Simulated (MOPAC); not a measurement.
**Run report: YNH2F2, saddle calculation**

- system: YNH2F2, SMILES [NH2][Y]([F])[F]
- method: PM6-D3H4, closed shell, dispersion D3H4 (MOPAC 23.2.5)

The geometry was optimised with PM6-D3H4.

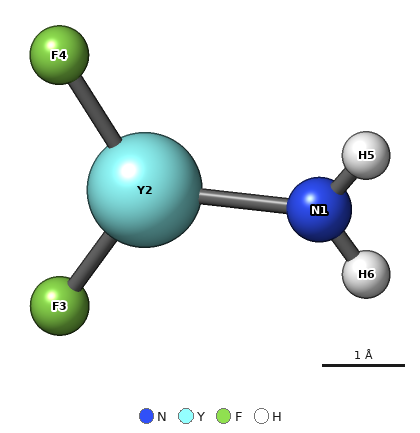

*The structure (ball-and-stick view, seen at a tilt; atoms are numbered from 1 in the order of the input). Sticks mark near contacts.*

**What the run reported**

- outcome: refused by the program
- basis functions: 23
- hardware: 1 thread of Intel Xeon @ 2.50GHz (Skylake/Cascade Lake), 64 GiB of memory available, shared host

**Diagnosis**

The program refused the input: “THE TWO GEOMETRIES IN SADDLE ARE IDENTICAL.”

**The input (input.mop)**
```
PM6-D3H4 SINGLET SADDLE XYZ THREADS=1 AUX(PRECISION=6)
F2H2NY, PM6-D3H4

N     -0.002862     1.359911    -0.570287
Y      0.247698    -0.766334    -0.035812
F     -1.032615    -2.209043    -0.741690
F      1.770496    -1.397476     1.189735
H      0.598587     2.124689    -0.259030
H     -0.739584     1.736629    -1.169380

N     -0.003372     1.362710    -0.585474
Y      0.244969    -0.760025    -0.035933
F     -1.037503    -2.207446    -0.728069
F      1.768992    -1.383775     1.191818
H      0.596573     2.129291    -0.276046
H     -0.736945     1.735938    -1.190375
```

Run as:
```bash
mopac input.mop
```

**Output**
```
MOPAC v23.2.5
PM6-D3H4 CALCULATION RESULTS

 *  PM6-D3H4   - CORRECT DISPERSION AND HYDROGEN BOND TERMS USING THE D3H4 METHOD
 *  SINGLET    - SPIN STATE DEFINED AS A SINGLET
 *  XYZ        - CARTESIAN COORDINATE SYSTEM TO BE USED
 *  SADDLE     - TRANSITION STATE TO BE OPTIMIZED
 *  THREADS=1  - MULTI-THREADING NOT USED
 *  AUX        - OUTPUT AUXILIARY INFORMATION
PM6-D3H4 SINGLET SADDLE XYZ THREADS=1 AUX(PRECISION=6)
 F2H2NY, PM6-D3H4

   ATOM   CHEMICAL          X               Y               Z
  NUMBER   SYMBOL      (ANGSTROMS)     (ANGSTROMS)     (ANGSTROMS)

     1       N         -0.00286200  *   1.35991100  *  -0.57028700  *
     2       Y          0.24769800  *  -0.76633400  *  -0.03581200  *
     3       F         -1.03261500  *  -2.20904300  *  -0.74169000  *
     4       F          1.77049600  *  -1.39747600  *   1.18973500  *
     5       H          0.59858700  *   2.12468900  *  -0.25903000  *
     6       H         -0.73958400  *   1.73662900  *  -1.16938000  *

          CARTESIAN COORDINATES

    NO.       ATOM           X           Y           Z

     1         N         -0.0029      1.3599     -0.5703
     2         Y          0.2477     -0.7663     -0.0358
     3         F         -1.0326     -2.2090     -0.7417
     4         F          1.7705     -1.3975      1.1897
     5         H          0.5986      2.1247     -0.2590
     6         H         -0.7396      1.7366     -1.1694

           Empirical Formula: H2 N Y F2  =     6 atoms

      MOLECULAR POINT GROUP   :   C2v

 SINGLET STATE CALCULATION

      RHF CALCULATION, NO. OF DOUBLY OCCUPIED LEVELS = 12

  CARTESIAN GEOMETRY OF FIRST SYSTEM

   1    N         -0.00337       1.36271      -0.58547
   2    Y          0.24497      -0.76003      -0.03593
   3    F         -1.03750      -2.20745      -0.72807
   4    F          1.76899      -1.38377       1.19182
   5    H          0.59657       2.12929      -0.27605
   6    H         -0.73695       1.73594      -1.19037

  CARTESIAN GEOMETRY OF SECOND SYSTEM

   1    N         -0.00327       1.36251      -0.58537
   2    Y          0.24538      -0.76003      -0.03552
   3    F         -1.03674      -2.20654      -0.73024
   4    F          1.76813      -1.38377       1.19387
   5    H          0.59911       2.12893      -0.27999
   6    H         -0.73990       1.73560      -1.18684

   "DISTANCE":     0.007409

  REACTION COORDINATE VECTOR

   1    N         -0.00010       0.00020      -0.00011
   2    Y         -0.00042       0.00001      -0.00042
   3    F         -0.00076      -0.00090       0.00217
   4    F          0.00086      -0.00000      -0.00206
   5    H         -0.00253       0.00037       0.00394
   6    H          0.00296       0.00034      -0.00353

      THE TWO GEOMETRIES ARE IDENTICAL OR ALMOST IDENTICAL
      A SADDLE CALCULATION INVOLVES A REACTANT AND A PRODUCT
      THESE MUST BE DIFFERENT GEOMETRIES

          THE TWO GEOMETRIES IN SADDLE ARE IDENTICAL.

 *                                                                            *
 *     Error and normal termination messages reported in this calculation     *
 *                                                                            *
 * THE TWO GEOMETRIES IN SADDLE ARE IDENTICAL.                                *
 * JOB ENDED NORMALLY                                                         *
 *                                                                            *

 TOTAL JOB TIME:             0.00 SECONDS

 == MOPAC DONE ==
```
